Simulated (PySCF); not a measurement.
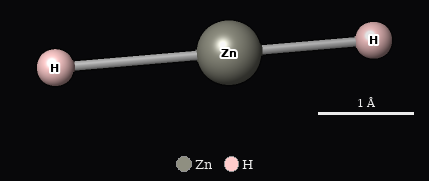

The input geometry (ball-and-stick view, seen at a tilt). Sticks mark near contacts. Bond lengths as drawn: H–Zn 1.54 to 1.85 Å.

Single-point calculation of ZnH$_{2}$

System: ZnH$_{2}$, SMILES [ZnH2].
Method: CCSD(T)/STO-3G, UHF (PySCF 2.14.0).

A bond length was changed on purpose from its optimised value. The run did not end well.

The input (calc.py):
```python
from pyscf import gto, scf, cc

mol = gto.M(
    atom='geometry.xyz',
    verbose=3,
    basis='sto-3g',
    max_memory=1860,
    charge=0,
)

myscf = scf.UHF(mol)
myscf.conv_tol = 1e-10
myscf.kernel()
if not myscf.converged:
    myscf = myscf.newton().run(myscf.mo_coeff, myscf.mo_occ)
for _ in range(3):
    mo, _, stable, _ = myscf.stability(return_status=True)
    if stable:
        break
    myscf.kernel(myscf.make_rdm1(mo, myscf.mo_occ))

mycc = cc.CCSD(myscf, frozen=5)
mycc.kernel()
e_t = mycc.ccsd_t()
energy = mycc.e_tot + e_t
print(f'total energy: {energy:.8f} hartree')
```

File geometry.xyz:
```
3
H2Zn
Zn    -0.122567    -0.290776    -0.098386
H      0.590600     1.324200     0.465500
H     -0.716767    -1.636576    -0.568386
```

Run on 1 thread of Arm Neoverse N1, 24 GiB of memory available, shared host.

Command:
```bash
OMP_NUM_THREADS=1 python calc.py
```

What the program printed:
```
WARN: HOMO 0.455249554338561 >= LUMO 0.45526841724511

converged SCF energy = -1758.20572808774  <S^2> = 1.8553337e-10  2S+1 = 1
<class 'pyscf.scf.uhf.UHF'> wavefunction has an internal instability
converged SCF energy = -1758.30818455433  <S^2> = 0.9166317  2S+1 = 2.1602145
<class 'pyscf.scf.uhf.UHF'> wavefunction has an internal instability
converged SCF energy = -1758.33239482973  <S^2> = 1.4440436  2S+1 = 2.6031086
<class 'pyscf.scf.uhf.UHF'> wavefunction has an internal instability
SCF not converged.
SCF energy = -1758.45608109248 after 50 cycles  <S^2> = 1.8727512  2S+1 = 2.9139329
UCCSD not converged
E(UCCSD) = -1758.513208228178  E_corr = -0.05712713569559778
UCCSD(T) correction = -0.00181911840018416
total energy: -1758.51502735 hartree
```

Outcome:

```tsv
quantity	value
outcome	not converged
total energy	−1758.515027 hartree
SCF energy	−1758.456081 hartree
correlation energy	−0.058946 hartree
(T) correction	−0.001819 hartree
basis functions	20
T1 diagnostic	0.034
⟨S²⟩	1.873
HOMO of the SCF reference	−4.84 eV
LUMO of the SCF reference	3.67 eV
wall time	3 s
peak memory	0.12 GiB
```

Diagnosis:

The run did not converge. Its last values are not results. The record of the run, not the program, notes: spin contamination; large T1 diagnostic.
